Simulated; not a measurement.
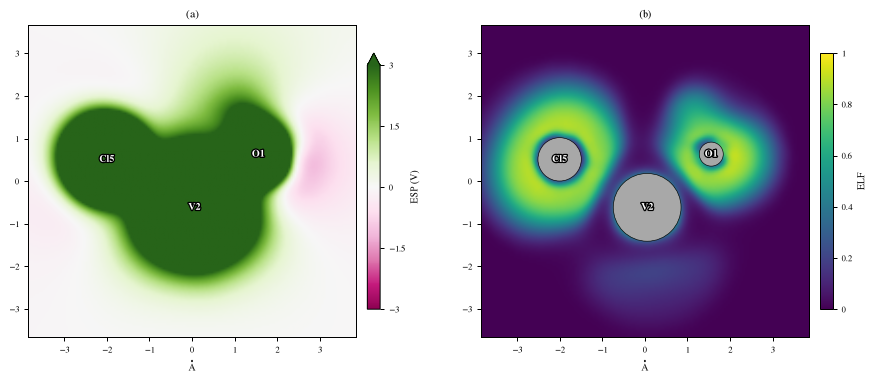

ClFHOSV. (a) molecular electrostatic potential; (b) ELF on the plane of atoms O1, V2 and Cl5. Grey discs cover the atomic cores in the ELF map.

The calculation used an electronic-structure code, SCF B97M-V, Gaussian basis.

```json
{"atom": "O", "x (Å)": "-0.4338", "y (Å)": "-0.0232", "z (Å)": "1.5688"}
{"atom": "V", "x (Å)": "0.2821", "y (Å)": "-0.1608", "z (Å)": "-0.2458"}
{"atom": "F", "x (Å)": "2.1464", "y (Å)": "-0.4719", "z (Å)": "-0.1204"}
{"atom": "S", "x (Å)": "-0.5014", "y (Å)": "-1.6773", "z (Å)": "-1.1874"}
{"atom": "Cl", "x (Å)": "-0.0888", "y (Å)": "1.8021", "z (Å)": "-1.4696"}
{"atom": "H", "x (Å)": "-1.3623", "y (Å)": "0.4672", "z (Å)": "1.4081"}
```

### Describe what can be read from this map.

- The section cuts through O, V and Cl sites.
- V–O (1.96 Å): the ELF peaks at about 0.85 in the valence shell of O, 0.6 Å from its nucleus, and is about 0.25 at the midpoint.
- V–Cl (2.34 Å): the ELF peaks at about 0.85 in the valence shell of Cl, 0.8 Å from its nucleus, and is about 0.45 at the midpoint.
- Outside the dense part of the molecule the potential is most negative (−1.1 V) near O1.

The run behind this (6 atoms in its input) took 21 s (wall time) on one thread of Arm Neoverse V2. The host was shared with other jobs. The program was a development build.
